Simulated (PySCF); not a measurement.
**Run report: C2H3F3Zn, excited-state calculation**

C2H3F3Zn (ZnMe(CF3)), computed with TDDFT PBE0/def2-SVPD, vertical, gas phase, core orbitals frozen in the response (PySCF 2.14.0).

The geometry comes from this level: PBE0-D3(BJ)/def2-SVP. It belongs to a series of runs on one base structure; here: one ligand: Me to CF3.

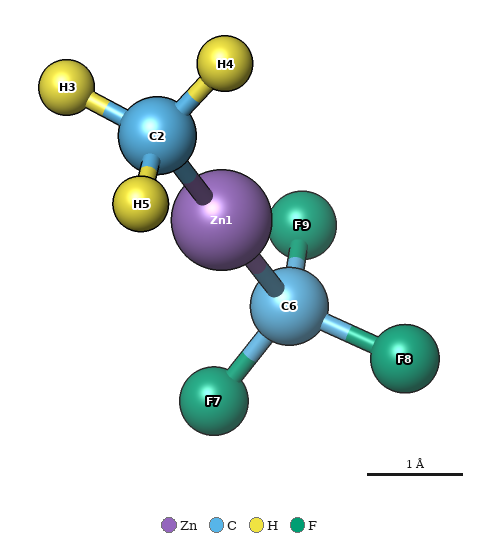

The structure (ball-and-stick view, seen at an oblique angle; atoms are numbered from 1 in the order of the input). Sticks mark near contacts. Bond lengths as drawn: C–F 1.35 Å, C–H 1.10 Å and C–Zn 1.93 to 2.01 Å.

## Summary

```csv
quantity,value
outcome,converged
total energy,−2155.804623 hartree
HOMO,−8.04 eV
LUMO,−0.67 eV
dipole moment,2.90 D
mean polarisability,52.22 a.u.
lowest singlet excitation,6.00 eV
hardware,"1 CPU thread, shared host"
wall time,37 s
peak memory,0.76 GiB
```

## Input
```
{"job": {"kind": "uv", "xc": "PBE0", "basis": "def2-SVPD", "ip": false, "nstates": 15}, "charge": 0, "multiplicity": 1}
Zn     0.009254    -0.017895     0.072748
C      0.002958    -0.035635     2.006890
H     -0.840300     0.552233     2.403199
H      0.933505     0.395629     2.408631
H     -0.089850    -1.062368     2.394683
C      0.025530     0.014925    -1.935811
F     -1.054703    -0.577939    -2.483897
F      1.097923    -0.609981    -2.465133
F      0.048422     1.271591    -2.426979
```

The first line tells a small driver script what to run in PySCF; the rest is the geometry in Å.

Run as:
```bash
OMP_NUM_THREADS=1 python <driver script> task.json out
```

## The program's output
```
coarse grid: 41120 points
cycle   1  E = -2155.6385735431  dE =  2.666e-01  |g| = 9.826e-01  |ddm| = 4.682e+00
cycle   2  E = -2155.4133853124  dE =  2.252e-01  |g| = 1.526e+00  |ddm| = 2.953e+00
cycle   3  E = -2155.8044634154  dE = -3.911e-01  |g| = 3.295e-02  |ddm| = 1.792e+00
cycle   4  E = -2155.8045883747  dE = -1.250e-04  |g| = 2.899e-02  |ddm| = 1.255e-01
cycle   5  E = -2155.8047092192  dE = -1.208e-04  |g| = 7.746e-03  |ddm| = 4.745e-02
cycle   6  E = -2155.8047167095  dE = -7.490e-06  |g| = 1.045e-03  |ddm| = 1.045e-02
final grid: 86384 points
cycle   7  E = -2155.8046224451  dE = -4.315e-08  |g| = 1.076e-03  |ddm| = 4.308e-03
cycle   8  E = -2155.8046223994  dE =  4.570e-08  |g| = 1.280e-03  |ddm| = 2.441e-03
cycle   9  E = -2155.8046226276  dE = -2.282e-07  |g| = 1.936e-04  |ddm| = 1.424e-03
cycle  10  E = -2155.8046226331  dE = -5.563e-09  |g| = 9.682e-06  |ddm| = 2.951e-04
cycle  11  E = -2155.8046226332  dE = -3.229e-11  |g| = 3.499e-06  |ddm| = 1.960e-05
```

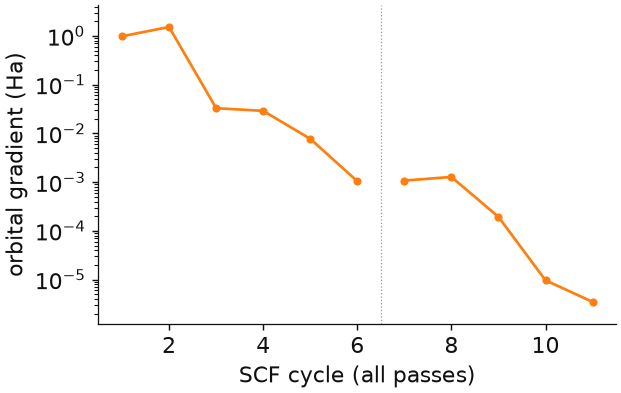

Convergence of the self-consistent field: orbital gradient against the SCF cycle. The dotted line marks the change from a coarse to the final integration grid. The first 6 cycles use a coarse grid, the final grid takes over at cycle 7, and the field converges after 11 cycles in all.

```
converged SCF energy = -2155.8046226332

Static polarisability (au): isotropic 52.223, principal 44.730 44.738 67.201

Singlet excitations
state   eV       nm        f      main configurations
  1   5.9993    206.7   0.00008   H->L 0.99
  2   6.0039    206.5   0.00007   H->L+1 0.99
  3   6.9447    178.5   0.33873   H->L+2 0.95
  4   7.8321    158.3   0.16203   H-1->L 0.98
  5   7.8365    158.2   0.16240   H-1->L+1 0.98
  6   7.9860    155.3   0.00093   H-1->L+2 0.94
  7   8.4569    146.6   0.00044   H->L+3 0.92
  8   9.1308    135.8   0.11851   H->L+4 0.67
  9   9.2075    134.7   0.00021   H-2->L 0.48, H-3->L 0.20, H-2->L+1 0.20
 10   9.2269    134.4   0.00098   H-3->L+1 0.64, H-2->L 0.26
 11   9.2318    134.3   0.00043   H-3->L 0.46, H-2->L+1 0.46
 12   9.4345    131.4   0.04616   H->L+6 0.63, H-3->L+2 0.15, H-2->L+2 0.11
 13   9.4371    131.4   0.04262   H->L+5 0.66, H-2->L+2 0.13, H-3->L+2 0.10
 14   9.5272    130.1   0.02496   H-2->L+2 0.62, H->L+6 0.16, H->L+5 0.09
 15   9.5297    130.1   0.02639   H-3->L+2 0.62, H->L+5 0.13, H->L+6 0.10

Triplet excitations (Tamm-Dancoff, eV): 5.6681 5.6739 5.7715 6.7596
```

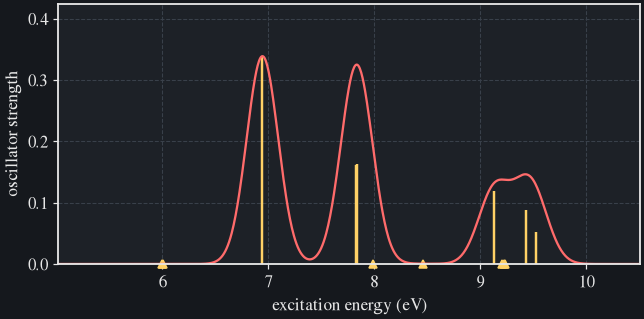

Computed excitations as sticks (degenerate states added up, dark ones marked on the axis), with a Gaussian envelope of 0.35 eV full width at half maximum, scaled to the tallest. Of the 15 states the lowest lies at 6.00 eV (f = 0.000); the strongest line is at 6.94 eV, or 179 nm (f = 0.339).

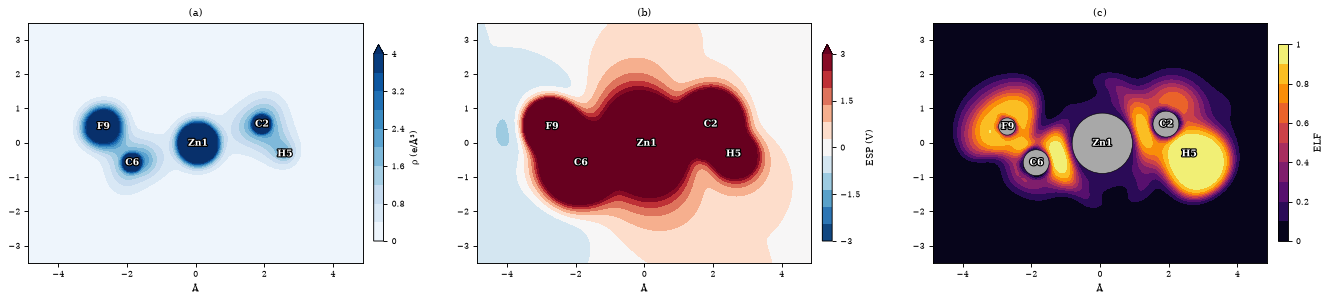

(a) electron density; (b) molecular electrostatic potential; (c) electron localisation function on the plane of atoms Zn1, C6 and F9. Grey discs, where drawn, cover atomic cores. Atoms in the plane: Zn, C, H and F. C–F (1.35 Å): ρ is about 2.3 e/Å³ halfway, with its minimum of 1.8 e/Å³ about 0.5 Å from C; the ELF peaks at about 0.85 between the atoms (a polar covalent bond). C–Zn (1.93 Å): ρ at the midpoint is about 0.76 e/Å³; the ELF peaks at about 0.90 in the valence shell of C, 0.7 Å from its nucleus, and is about 0.45 at the midpoint. C–H (1.10 Å): ρ at the midpoint is about 1.9 e/Å³; the ELF climbs to about 1 towards the hydrogen, as it does in any bond to H (a covalent bond by its length). C–Zn (2.01 Å): ρ at the midpoint is about 0.74 e/Å³; the ELF peaks at about 1 in the valence shell of C, 0.7 Å from its nucleus, and is about 0.50 at the midpoint.

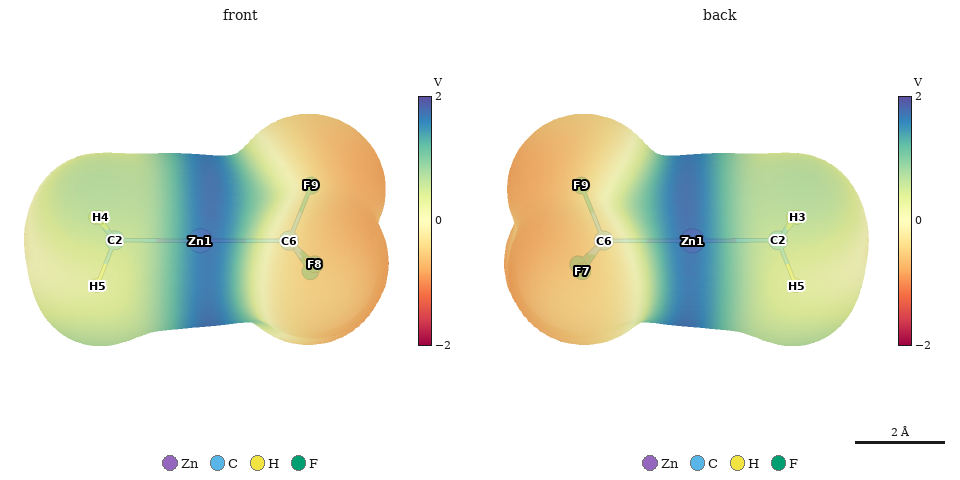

The electrostatic potential painted on the density surface at 0.001 e/bohr³, seen face on and from behind; the colour scale runs from red (negative) to blue (positive). A positive charge is drawn to the negative regions and a negative charge to the positive ones. Its dipole moment is 2.90 D.

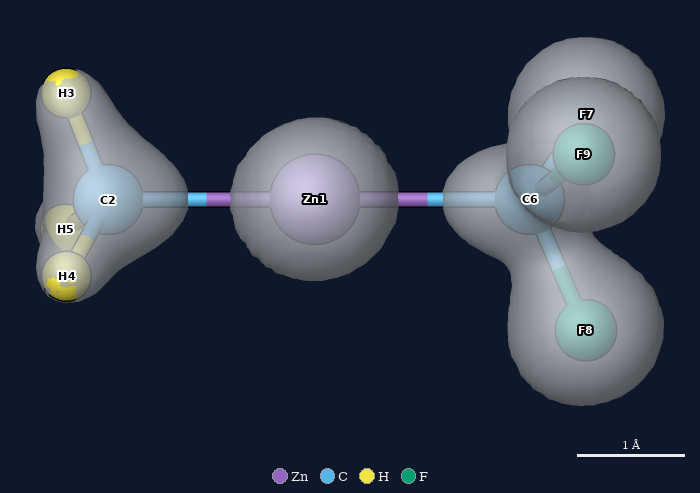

Isosurface of the total electron density at 1 e/Å³ (grey), seen from the side. At this value the surface falls into three separate pieces. It is pinched off along the C–Zn (1.93 Å) and C–Zn (2.01 Å) contacts. On the grid the lowest density along these lines, outside the cores, is 1.8 e/Å³ (C–F, 1.35 Å), 0.75 e/Å³ (C–Zn, 1.93 Å), 1.8 e/Å³ (C–H, 1.10 Å) and 0.71 e/Å³ (C–Zn, 2.01 Å).

Hardware used: one thread of Intel Xeon at 2.6 GHz. The machine was shared with other jobs.
